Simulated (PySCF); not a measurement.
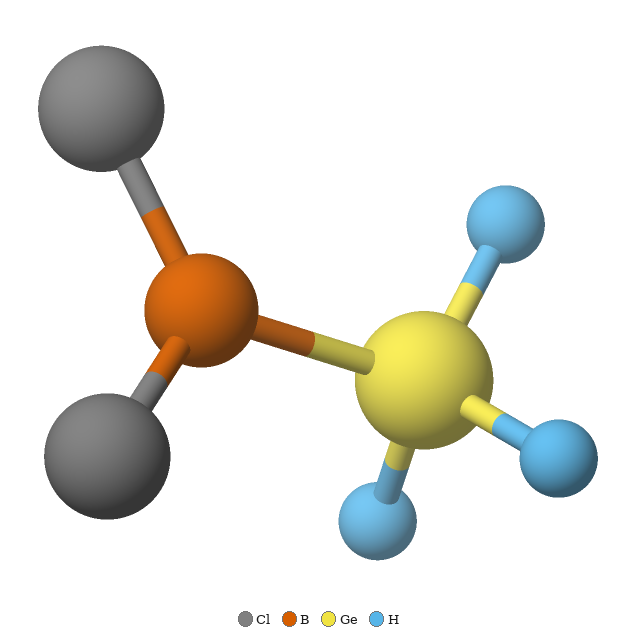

A ball-and-stick model of a molecule. Every bond is drawn as one stick, whatever its order.

The geometry was computed by an optimisation with PBE0-D3(BJ)/def2-SVP. No frequency run is at hand to confirm it as a minimum.

> Give the formula.

BCl2GeH3, 7 atoms: 1 boron, 2 chlorine, 1 germanium and 3 hydrogen.

> Count the bonded pairs by element.

3 Ge–H, 2 B–Cl, 1 B–Ge.

> Write the SMILES.

Cl[B](Cl)[GeH3]

The parts below concern this one geometry. Atoms keep their numbers from picture to picture.

**Shape**

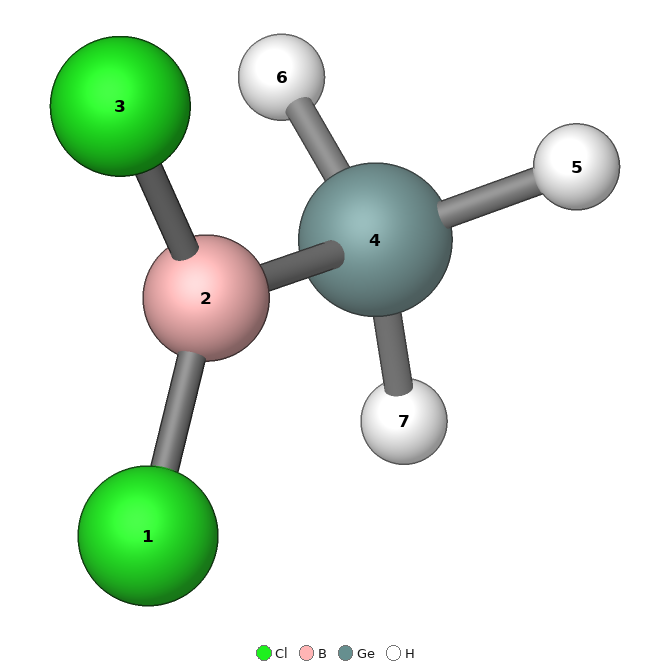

Atoms carry their numbers in the input. No frequency run is at hand to confirm it as a minimum.

> Describe the coordination of atom 4.

Ge4 has 4 neighbours (B2 at 2.07, H5 at 1.54, H6 at 1.54, H7 at 1.54 Å); the arrangement is tetrahedral.

> How are the neighbours of atom 2 arranged?

B2 has 3 neighbours (Cl1 at 1.75, Cl3 at 1.75, Ge4 at 2.07 Å); the arrangement is trigonal planar.

**NMR shielding**

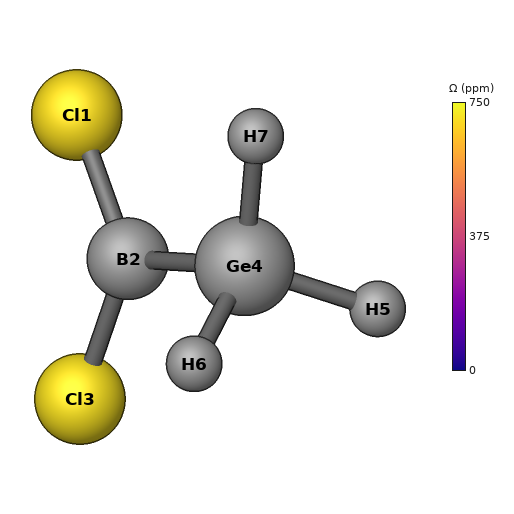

The Cl atoms are coloured by the span of their shielding tensor. No frequency run is at hand to confirm it as a minimum. Method: GIAO PBE0/pcSseg-1 NMR shielding, non-relativistic, IEF-PCM dimethylsulfoxide (PySCF 2.14.0). Principal shieldings σ11 ≤ σ22 ≤ σ33, span Ω = σ33 − σ11, skew κ = 3(σiso − σ22)/Ω.

Give the shielding tensors of the Cl atoms.

```tsv
atom	σ11	σ22	σ33	σiso	Ω	κ
Cl1	159.3	635.4	860.7	551.8	701.5	−0.36
Cl3	169.3	639.5	877.6	562.1	708.4	−0.33
```

Shieldings and span in ppm.

**Electronic properties**

No frequency run is at hand to confirm it as a minimum. Method: CAM-B3LYP/def2-SVPD in dimethylsulfoxide (IEF-PCM) (PySCF 2.14.0). Excitations: vertical, linear response.

What does the calculation give?

- dipole moment: 0.65 D
- HOMO energy (Kohn–Sham orbital): −9.59 eV
- LUMO energy (Kohn–Sham orbital): −0.90 eV
- HOMO–LUMO gap: 8.69 eV
- mean static polarisability: 101.1 bohr³
- lowest vertical singlet excitation: 4.80 eV
- its oscillator strength: 0.007
- brightest of the 6 lowest singlets: 7.51 eV
- its oscillator strength: 0.19

**Quadrupole coupling**

No frequency run is at hand to confirm it as a minimum. Electric field gradients from the ground-state density, PBE0/pcSseg-1 in chloroform (IEF-PCM) (PySCF 2.14.0), non-relativistic apart from any core potentials.

Give the largest field-gradient component, the quadrupole coupling constant and the asymmetry for 35Cl at Cl1 (Q = −81.7 mb), 11B at B2 (Q = 40.59 mb), 35Cl at Cl3 (Q = −81.7 mb), 73Ge at Ge4 (Q = −196 mb).

```tsv
atom	V_zz (a.u.)	e²qQ/h (MHz)	η
Cl1	2.088	−40.1	0.74
B2	0.359	3.42	0.53
Cl3	2.090	−40.1	0.71
Ge4	−0.062	2.88	0.99
```

Wall times with 7 atoms in the input: PBE0/pcSseg-1 NMR shielding (2 runs), 7 to 8.5 s each; TDDFT CAM-B3LYP/def2-SVPD, 11 s; PBE0-D3(BJ)/def2-SVP geometry optimisation, 20 s. They ran on one thread of Arm Neoverse V2. The times give a sense of scale, and aren't a controlled comparison. The hosts were shared, so the times are rough.
